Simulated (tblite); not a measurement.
Geometry relaxation, with input and output: C9H22Si (part 1 of 2)

System: C9H22Si, SMILES CC[C@@H](C)CCC[C@H](C)[SiH3].
Method: GFN2-xTB geometry optimisation, gas phase (tblite 0.8.0).

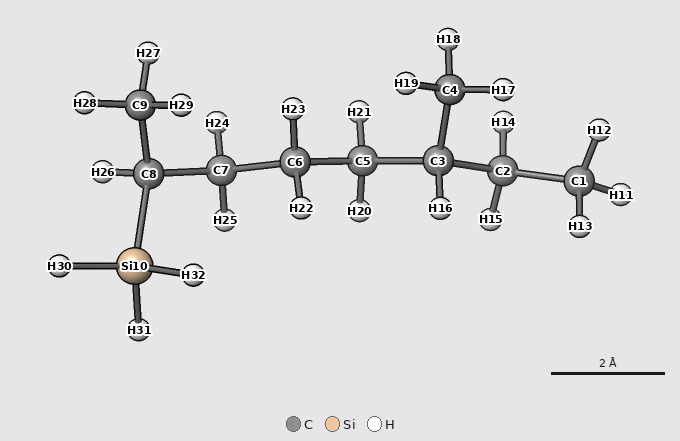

Fig. 1: The starting structure (ball-and-stick view, seen at a tilt; atoms are numbered from 1 in the order of the input). Bond lengths as drawn: C–C 1.50 to 1.55 Å, C–H 1.08 to 1.11 Å, C–Si 1.90 Å and H–Si 1.48 to 1.49 Å.

Input file
```
{"job": {"xc": "GFN2-xTB", "basis": "xTB", "kind": "relax"}, "charge": 0, "multiplicity": 1}
C     -4.375800     0.037800    -1.100100
C     -3.246600    -0.616500    -0.351200
C     -1.918600     0.184900    -0.356900
C     -2.088400     1.543200     0.342500
C     -0.805600    -0.663500     0.281000
C      0.585200    -0.035900     0.147200
C      1.671900    -0.991800     0.666300
C      3.134400    -0.477500     0.565000
C      3.324300     0.854700     1.285600
Si     3.837200    -0.484000    -1.202900
H     -5.244500    -0.640500    -1.152700
H     -4.725500     0.952000    -0.601700
H     -4.091900     0.289300    -2.112900
H     -3.551300    -0.805600     0.690800
H     -3.066900    -1.595200    -0.793600
H     -1.663500     0.385200    -1.394700
H     -2.869800     2.145700    -0.109700
H     -2.346400     1.391500     1.406400
H     -1.169200     2.130000     0.305800
H     -0.782600    -1.642200    -0.210500
H     -1.033100    -0.836600     1.336600
H      0.777800     0.220100    -0.897400
H      0.631400     0.902300     0.738200
H      1.455100    -1.211500     1.727100
H      1.584200    -1.952200     0.151100
H      3.736700    -1.217900     1.101300
H      2.917500     0.814900     2.302400
H      4.382300     1.113300     1.368300
H      2.828300     1.684300     0.757400
H      5.285000    -0.126900    -1.154800
H      3.695700    -1.832300    -1.805800
H      3.117500     0.512600    -2.041000
```

The first line tells a small driver script what to run in tblite; the rest is the geometry in Å.

Run on 1 CPU thread, shared host.

Command:
```bash
OMP_NUM_THREADS=1 python <driver script> task.json out
```

Log
```
step      E/eV     max force
  0    -876.94006    1.008
  1    -876.98786    0.330
  2    -876.99753    0.218
  3    -877.00542    0.225
  4    -877.00968    0.231
  5    -877.01353    0.143
  6    -877.01578    0.104
  7    -877.01746    0.100
  8    -877.01852    0.097
  9    -877.01934    0.058
 10    -877.02027    0.073
 11    -877.02149    0.093
 12    -877.02276    0.134
 13    -877.02376    0.116
 14    -877.02449    0.062
 15    -877.02513    0.068
 16    -877.02570    0.049
 17    -877.02610    0.052
 18    -877.02636    0.038
 19    -877.02636    0.038
 20    -877.02647    0.036
 21    -877.02687    0.035
 22    -877.02700    0.038
 23    -877.02742    0.047
 24    -877.02772    0.041
 25    -877.02812    0.051
 26    -877.02850    0.055
 27    -877.02888    0.043
 28    -877.02918    0.038
 29    -877.02943    0.037
 30    -877.02969    0.048
 31    -877.03002    0.059
 32    -877.03040    0.056
 33    -877.03078    0.040
 34    -877.03115    0.044
 35    -877.03159    0.054
 36    -877.03213    0.061
 37    -877.03273    0.057
 38    -877.03332    0.039
 39    -877.03383    0.050
 40    -877.03427    0.061
 41    -877.03465    0.041
 42    -877.03493    0.029
 43    -877.03516    0.031
 44    -877.03540    0.053
 45    -877.03566    0.056
 46    -877.03592    0.036
 47    -877.03616    0.029
 48    -877.03636    0.027
 49    -877.03656    0.032
 50    -877.03676    0.027
 51    -877.03698    0.030
 52    -877.03725    0.033
 53    -877.03757    0.034
 54    -877.03793    0.034
 55    -877.03826    0.036
 56    -877.03855    0.037
 57    -877.03886    0.039
 58    -877.03922    0.040
 59    -877.03955    0.033
 60    -877.03981    0.033
 61    -877.04002    0.029
 62    -877.04024    0.033
 63    -877.04048    0.032
 64    -877.04069    0.027
 65    -877.04083    0.023
 66    -877.04097    0.025
 67    -877.04112    0.023
 68    -877.04127    0.028
 69    -877.04139    0.021
 70    -877.04148    0.015
 71    -877.04155    0.016
 72    -877.04164    0.018
 73    -877.04176    0.022
 74    -877.04188    0.025
 75    -877.04200    0.020
 76    -877.04214    0.022
 77    -877.04229    0.021
 78    -877.04242    0.018
 79    -877.04252    0.019
 80    -877.04261    0.017
 81    -877.04272    0.017
 82    -877.04284    0.023
 83    -877.04296    0.025
 84    -877.04307    0.021
 85    -877.04315    0.017
 86    -877.04322    0.014
 87    -877.04327    0.013
 88    -877.04332    0.012
 89    -877.04336    0.010
 90    -877.04339    0.012
 91    -877.04342    0.009
 92    -877.04344    0.010
 93    -877.04346    0.008
 94    -877.04348    0.011
 95    -877.04352    0.015
 96    -877.04357    0.017
 97    -877.04363    0.014
 98    -877.04368    0.012
 99    -877.04374    0.013
100    -877.04379    0.016
101    -877.04385    0.017
102    -877.04390    0.015
103    -877.04395    0.012
104    -877.04399    0.011
105    -877.04402    0.010
106    -877.04405    0.011
107    -877.04407    0.010
108    -877.04410    0.010
109    -877.04413    0.011
110    -877.04416    0.012
111    -877.04420    0.012
112    -877.04425    0.017
113    -877.04432    0.017
114    -877.04439    0.019
115    -877.04446    0.016
116    -877.04451    0.013
117    -877.04456    0.013
118    -877.04460    0.012
119    -877.04463    0.014
120    -877.04467    0.013
121    -877.04471    0.013
122    -877.04475    0.014
123    -877.04479    0.011
124    -877.04482    0.011
125    -877.04484    0.011
126    -877.04487    0.011
127    -877.04490    0.013
128    -877.04493    0.009
129    -877.04496    0.011
130    -877.04499    0.011
131    -877.04501    0.009
132    -877.04503    0.007
133    -877.04505    0.006
134    -877.04507    0.007
135    -877.04508    0.006
136    -877.04510    0.006
137    -877.04511    0.006
138    -877.04511    0.006
139    -877.04512    0.006
140    -877.04513    0.006
141    -877.04514    0.005
142    -877.04514    0.006
143    -877.04515    0.006
144    -877.04516    0.006
145    -877.04517    0.006
146    -877.04517    0.005
147    -877.04518    0.005
148    -877.04519    0.005
149    -877.04519    0.005
150    -877.04520    0.005
151    -877.04521    0.005
152    -877.04522    0.006
153    -877.04523    0.005
154    -877.04524    0.006
155    -877.04525    0.008
156    -877.04526    0.008
157    -877.04528    0.008
158    -877.04529    0.008
159    -877.04531    0.007
160    -877.04532    0.008
161    -877.04533    0.005
162    -877.04534    0.005
163    -877.04534    0.004
164    -877.04535    0.004
165    -877.04535    0.003
```

Trajectory as extended XYZ (Å, eV, eV/Å), 12 frames, from step=0 to step=165
```
32
Properties=species:S:1:pos:R:3:forces:R:3 step=0 energy=-876.94006
C    -4.3758    0.0378   -1.1001   -0.9720   0.2500   0.0980
C    -3.2466   -0.6165   -0.3512    0.5240  -0.1010   0.5940
C    -1.9186    0.1849   -0.3569   -0.4890   0.0540   0.2620
C    -2.0884    1.5432    0.3425    0.0870  -0.2310   0.6050
C    -0.8056   -0.6635    0.2810    0.0620   0.1560  -0.1510
C     0.5852   -0.0359    0.1472    0.2950   0.2740   0.4440
C     1.6719   -0.9918    0.6663    0.0740   0.1540   0.2940
C     3.1344   -0.4775    0.5650   -0.4450  -0.2050   0.0550
C     3.3243    0.8547    1.2856   -0.1450   0.3920  -0.0020
Si    3.8372   -0.4840   -1.2029    0.0980   0.2390  -0.4810
H    -5.2445   -0.6405   -1.1527    0.3560   0.2160   0.0140
H    -4.7255    0.9520   -0.6017    0.1640  -0.2370  -0.1450
H    -4.0919    0.2893   -2.1129    0.1090   0.0420  -0.1770
H    -3.5513   -0.8056    0.6908    0.0840   0.1520  -0.2050
H    -3.0669   -1.5952   -0.7936    0.1450  -0.0960  -0.1030
H    -1.6635    0.3852   -1.3947    0.1380  -0.0320  -0.2530
H    -2.8698    2.1457   -0.1097   -0.0370  -0.1160  -0.0880
H    -2.3464    1.3915    1.4064    0.0950   0.0490  -0.4590
H    -1.1692    2.1300    0.3058   -0.0780  -0.1520  -0.0440
H    -0.7826   -1.6422   -0.2105   -0.0580   0.0700   0.0070
H    -1.0331   -0.8366    1.3366    0.0030   0.0660  -0.0420
H     0.7778    0.2201   -0.8974    0.0030  -0.0740   0.0380
H     0.6314    0.9023    0.7382   -0.0530  -0.4950  -0.3120
H     1.4551   -1.2115    1.7271    0.0520   0.1740  -0.2070
H     1.5842   -1.9522    0.1511    0.0920   0.0830  -0.1450
H     3.7367   -1.2179    1.1013    0.0160  -0.0670   0.1630
H     2.9175    0.8149    2.3024    0.0250  -0.0390  -0.1810
H     4.3823    1.1133    1.3683   -0.0970  -0.1060  -0.0720
H     2.8283    1.6843    0.7574    0.1590  -0.3600   0.1460
H     5.2850   -0.1269   -1.1548   -0.4420  -0.1010  -0.0020
H     3.6957   -1.8323   -1.8058    0.0090   0.3000   0.1670
H     3.1175    0.5126   -2.0410    0.2230  -0.2580   0.1850
32
Properties=species:S:1:pos:R:3:forces:R:3 step=15 energy=-877.02513
C    -4.3707    0.0430   -1.0947   -0.0080  -0.0060   0.0000
C    -3.2216   -0.6161   -0.3390    0.0050   0.0030   0.0020
C    -1.9149    0.1891   -0.3644   -0.0070   0.0230   0.0070
C    -2.0838    1.5250    0.3538   -0.0020   0.0170   0.0160
C    -0.7941   -0.6469    0.2667    0.0100  -0.0050   0.0040
C     0.6021   -0.0355    0.1476    0.0150   0.0150  -0.0120
C     1.6643   -0.9924    0.6847   -0.0370  -0.0120   0.0040
C     3.1110   -0.4936    0.5755   -0.0460  -0.0030   0.0500
C     3.3099    0.8464    1.2790    0.0010   0.0380   0.0130
Si    3.7959   -0.4583   -1.2067   -0.0060   0.0120  -0.0040
H    -5.2194   -0.6360   -1.1457    0.0030   0.0020  -0.0090
H    -4.7022    0.9529   -0.6007    0.0150  -0.0100  -0.0060
H    -4.0691    0.2915   -2.1104    0.0020  -0.0090   0.0080
H    -3.5200   -0.7787    0.6997    0.0060   0.0030  -0.0070
H    -3.0320   -1.5967   -0.7823   -0.0010  -0.0040  -0.0080
H    -1.6530    0.3885   -1.4098    0.0080  -0.0120  -0.0130
H    -2.8711    2.1130   -0.1104    0.0140   0.0090   0.0080
H    -2.3439    1.3626    1.3983    0.0110   0.0060  -0.0070
H    -1.1666    2.1061    0.3102   -0.0100   0.0020   0.0070
H    -0.7836   -1.6285   -0.2127    0.0090  -0.0250  -0.0280
H    -1.0243   -0.8061    1.3228   -0.0040   0.0040   0.0250
H     0.8133    0.1964   -0.8981   -0.0040  -0.0240  -0.0320
H     0.6386    0.8962    0.7117    0.0100  -0.0060   0.0090
H     1.4370   -1.2006    1.7363    0.0160   0.0370   0.0020
H     1.5844   -1.9424    0.1494   -0.0030  -0.0180  -0.0100
H     3.7132   -1.2291    1.1242    0.0430  -0.0210  -0.0150
H     2.9076    0.8215    2.2922   -0.0090  -0.0200  -0.0120
H     4.3697    1.0834    1.3433    0.0140   0.0080   0.0020
H     2.8212    1.6525    0.7376   -0.0060   0.0150  -0.0040
H     5.2184   -0.1093   -1.1360   -0.0160  -0.0060  -0.0100
H     3.6489   -1.7964   -1.7835   -0.0180   0.0090  -0.0230
H     3.1194    0.5302   -2.0519   -0.0060  -0.0220   0.0430
32
Properties=species:S:1:pos:R:3:forces:R:3 step=30 energy=-877.02969
C    -4.3650    0.0390   -1.0995   -0.0010   0.0040  -0.0070
C    -3.2157   -0.6154   -0.3410    0.0010   0.0010   0.0010
C    -1.9112    0.1934   -0.3618    0.0070  -0.0010   0.0000
C    -2.0760    1.5288    0.3592    0.0020   0.0030   0.0020
C    -0.7916   -0.6485    0.2648    0.0140  -0.0110  -0.0020
C     0.6065   -0.0442    0.1358    0.0140  -0.0020   0.0000
C     1.6652   -0.9933    0.6949    0.0000   0.0070   0.0080
C     3.1120   -0.4950    0.5811   -0.0150   0.0040   0.0280
C     3.3068    0.8480    1.2835   -0.0050  -0.0010   0.0100
Si    3.7776   -0.4578   -1.2068   -0.0190   0.0140   0.0120
H    -5.2140   -0.6396   -1.1496    0.0040   0.0010   0.0040
H    -4.6948    0.9518   -0.6106    0.0040  -0.0020   0.0010
H    -4.0622    0.2819   -2.1156    0.0070   0.0000  -0.0100
H    -3.5163   -0.7818    0.6962    0.0040   0.0040   0.0030
H    -3.0201   -1.5939   -0.7868   -0.0070  -0.0030   0.0020
H    -1.6478    0.3921   -1.4073    0.0010   0.0070  -0.0040
H    -2.8594    2.1226   -0.1034   -0.0070  -0.0020   0.0010
H    -2.3349    1.3678    1.4040    0.0020  -0.0080  -0.0030
H    -1.1570    2.1067    0.3157    0.0060   0.0010   0.0060
H    -0.7863   -1.6280   -0.2203    0.0020  -0.0200  -0.0010
H    -1.0176   -0.8107    1.3220    0.0010   0.0130   0.0040
H     0.8144    0.1641   -0.9158    0.0120  -0.0170  -0.0030
H     0.6485    0.8975    0.6826   -0.0020  -0.0020  -0.0070
H     1.4382   -1.1712    1.7519   -0.0060  -0.0100  -0.0110
H     1.5878   -1.9549    0.1788   -0.0120   0.0080   0.0230
H     3.7229   -1.2272    1.1260   -0.0020  -0.0100  -0.0060
H     2.8974    0.8152    2.2935    0.0030   0.0080  -0.0010
H     4.3658    1.0893    1.3558   -0.0140  -0.0040  -0.0120
H     2.8160    1.6539    0.7422    0.0150  -0.0100   0.0010
H     5.2021   -0.1252   -1.1573    0.0240   0.0180  -0.0070
H     3.6143   -1.7780   -1.8155   -0.0290  -0.0280  -0.0050
H     3.0790    0.5446   -2.0099   -0.0020   0.0390  -0.0280
32
Properties=species:S:1:pos:R:3:forces:R:3 step=45 energy=-877.03566
C    -4.3477    0.0388   -1.1178    0.0060   0.0030   0.0000
C    -3.2026   -0.6113   -0.3491   -0.0130  -0.0040  -0.0030
C    -1.8958    0.1931   -0.3639   -0.0190   0.0000  -0.0040
C    -2.0571    1.5221    0.3704    0.0020  -0.0080  -0.0020
C    -0.7841   -0.6597    0.2612   -0.0040   0.0110  -0.0060
C     0.6182   -0.0756    0.1096    0.0080  -0.0050   0.0040
C     1.6646   -0.9951    0.7320    0.0100  -0.0070   0.0090
C     3.1064   -0.4957    0.5961    0.0100   0.0100  -0.0180
C     3.3053    0.8458    1.2987    0.0090   0.0010   0.0080
Si    3.7173   -0.4275   -1.2107    0.0180   0.0080  -0.0520
H    -5.1993   -0.6378   -1.1588    0.0110   0.0150  -0.0030
H    -4.6738    0.9595   -0.6410    0.0050  -0.0040  -0.0030
H    -4.0423    0.2670   -2.1370    0.0000  -0.0030   0.0050
H    -3.5074   -0.7713    0.6880   -0.0080  -0.0030  -0.0060
H    -3.0057   -1.5924   -0.7889   -0.0140  -0.0040   0.0030
H    -1.6295    0.4003   -1.4071    0.0020  -0.0020   0.0010
H    -2.8401    2.1225   -0.0856    0.0110  -0.0100   0.0120
H    -2.3150    1.3487    1.4138   -0.0060   0.0030  -0.0120
H    -1.1359    2.0974    0.3343   -0.0110   0.0040   0.0000
H    -0.7968   -1.6458   -0.2115    0.0030  -0.0030   0.0240
H    -1.0026   -0.8012    1.3232    0.0040  -0.0030  -0.0100
H     0.8409    0.0630   -0.9505   -0.0240  -0.0010  -0.0010
H     0.6660    0.8980    0.5964   -0.0100  -0.0010  -0.0040
H     1.4310   -1.1168    1.7948   -0.0070  -0.0010   0.0150
H     1.5887   -1.9833    0.2701    0.0000  -0.0050  -0.0060
H     3.7332   -1.2293    1.1201   -0.0050   0.0040   0.0010
H     2.8957    0.8167    2.3085    0.0070   0.0080   0.0020
H     4.3650    1.0825    1.3692    0.0020   0.0120  -0.0060
H     2.8180    1.6517    0.7541    0.0120  -0.0010   0.0230
H     5.1537   -0.1377   -1.2171    0.0000  -0.0170   0.0210
H     3.4732   -1.7249   -1.8448   -0.0080   0.0060  -0.0030
H     3.0435    0.6300   -1.9693    0.0050  -0.0040   0.0110
32
Properties=species:S:1:pos:R:3:forces:R:3 step=60 energy=-877.03981
C    -4.3332    0.0498   -1.1415   -0.0060   0.0030   0.0030
C    -3.2108   -0.6177   -0.3550    0.0100   0.0040  -0.0040
C    -1.8960    0.1728   -0.3585    0.0140   0.0060  -0.0010
C    -2.0550    1.5012    0.3767   -0.0010   0.0110   0.0020
C    -0.7876   -0.6763    0.2774   -0.0020  -0.0060   0.0120
C     0.6159   -0.1034    0.0909   -0.0130   0.0030   0.0050
C     1.6704   -0.9842    0.7539   -0.0080  -0.0010  -0.0090
C     3.1072   -0.4780    0.5945    0.0070  -0.0130  -0.0030
C     3.3260    0.8520    1.3135    0.0080   0.0060  -0.0110
Si    3.6835   -0.3978   -1.2237    0.0130  -0.0020  -0.0060
H    -5.1994   -0.6063   -1.1854   -0.0080  -0.0110  -0.0080
H    -4.6434    0.9809   -0.6760   -0.0070   0.0130   0.0070
H    -4.0134    0.2640   -2.1591    0.0090  -0.0110   0.0010
H    -3.5302   -0.7674    0.6792   -0.0120  -0.0120  -0.0130
H    -3.0243   -1.6027   -0.7898   -0.0010  -0.0080   0.0100
H    -1.6203    0.3797   -1.3988    0.0000  -0.0040  -0.0140
H    -2.8348    2.1042   -0.0792   -0.0080   0.0110   0.0000
H    -2.3153    1.3267    1.4188   -0.0140   0.0010   0.0040
H    -1.1340    2.0764    0.3451    0.0070   0.0040  -0.0040
H    -0.8126   -1.6779   -0.1601    0.0000   0.0010  -0.0090
H    -0.9961   -0.7831    1.3448    0.0090  -0.0010   0.0180
H     0.8313   -0.0217   -0.9770   -0.0110   0.0020   0.0070
H     0.6618    0.8957    0.5228    0.0180   0.0060   0.0020
H     1.4381   -1.0663    1.8213   -0.0040  -0.0040  -0.0080
H     1.6064   -1.9894    0.3283   -0.0080  -0.0130   0.0120
H     3.7457   -1.2172    1.0950   -0.0010  -0.0140   0.0210
H     2.9465    0.8081    2.3345    0.0000  -0.0030  -0.0080
H     4.3869    1.0884    1.3572    0.0210  -0.0010  -0.0020
H     2.8280    1.6691    0.7977   -0.0320   0.0060   0.0040
H     5.1359   -0.2089   -1.2283    0.0100   0.0050  -0.0170
H     3.3485   -1.6564   -1.8937   -0.0040   0.0000   0.0050
H     3.0592    0.7171   -1.9388    0.0150   0.0190   0.0050
```

The GFN2-xTB geometry optimisation behind this (32 atoms in its input) took 1.9 s of wall time on one thread of Arm Neoverse V1. The machine was shared, so the time is rough.
